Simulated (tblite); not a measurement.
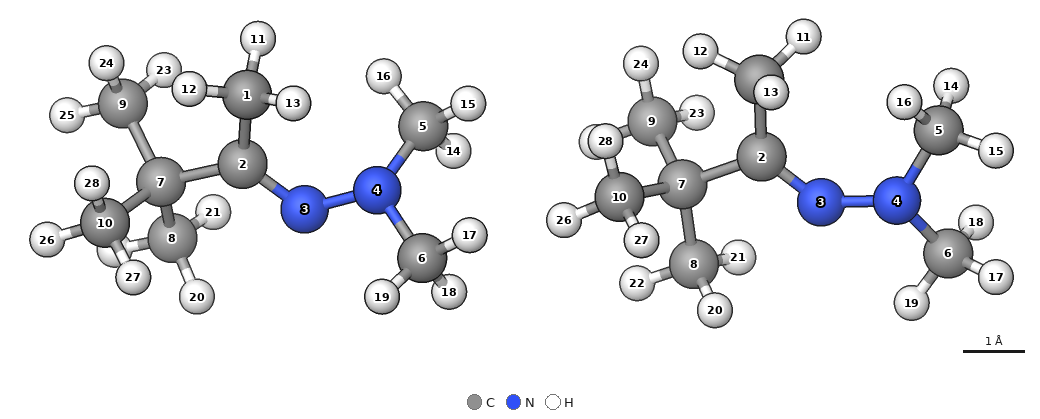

Two geometries of C$_{8}$H$_{18}$N$_{2}$, drawn at one scale. One is the start of a relaxation, the other its converged end. A ball-and-stick model, seen at a tilt.

Level of theory: GFN2-xTB geometry optimisation, gas phase in tblite. 

> Which of the two is the end point?

The right one is the relaxed one. The energy falls by 0.504 eV in 205 geometry steps. The largest moves after the best rigid fit, 2.27 Å, are those of H16 and H19. By element the largest moves are H 2.27 Å, C 1.31 Å, N 0.17 Å. Among the contacts that change: C2–N3 1.306 → 1.266 Å, N3–N4 1.356 → 1.336 Å, C2–C7 1.542 → 1.526 Å, C1–C2 1.530 → 1.514 Å. Bond angles that change, for instance: C2–N3–N4 119.1° → 131.7°, N3–N4–C5 118.3° → 125.9°, C1–C2–N3 122.3° → 128.4°. Groups turn about N3–N4 by about 55°, C1–C2 by about 40°. The run took 2.1 s on 1 thread of Arm Neoverse V1, with other jobs on the host.
